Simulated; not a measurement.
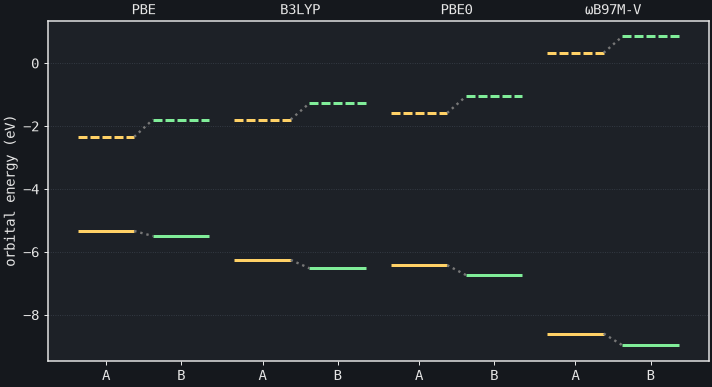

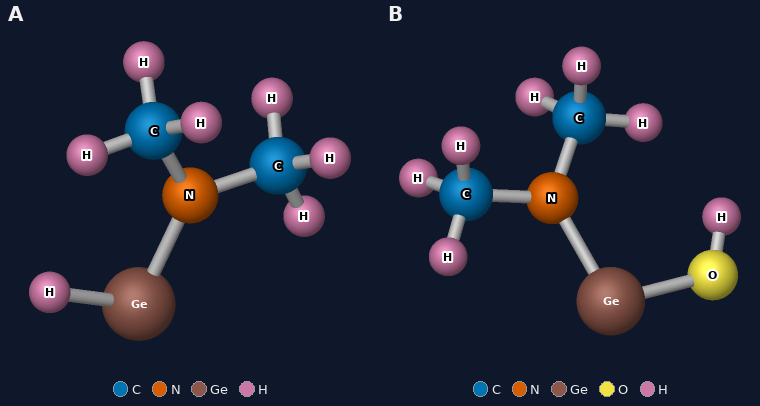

One change: A, C₂H₇GeN (SMILES C[N](C)[GeH]), becomes B, C₂H₇GeNO (SMILES C[N](C)[Ge][OH]). H on Ge is replaced by OH. HOMO (solid) and LUMO (dashed) computed in def2-TZVPP at PBE0-D4/def2-TZVP geometries, both minima by their frequencies, gas phase. Empty levels above zero depend strongly on the basis.

**What does the change do to HOMO and LUMO?**

PBE: the HOMO falls by 0.16 eV, the LUMO rises by 0.55 eV, and the separation goes from 2.99 to 3.70 eV. B3LYP: the HOMO falls by 0.27 eV, the LUMO rises by 0.52 eV, and the separation goes from 4.46 to 5.25 eV. PBE0: the HOMO falls by 0.32 eV, the LUMO rises by 0.53 eV, and the separation goes from 4.84 to 5.68 eV. ωB97M-V: the HOMO falls by 0.37 eV, the LUMO rises by 0.52 eV, and the separation goes from 8.93 to 9.82 eV.

**Do the functionals agree on the effect?**

They agree on the direction for both levels; the HOMO shift lies between −0.37 and −0.16 eV and the LUMO shift between 0.52 and 0.55 eV, while the separations themselves differ by up to 6.1 eV between functionals.

Known limits of this run: one conformer of each flexible molecule.
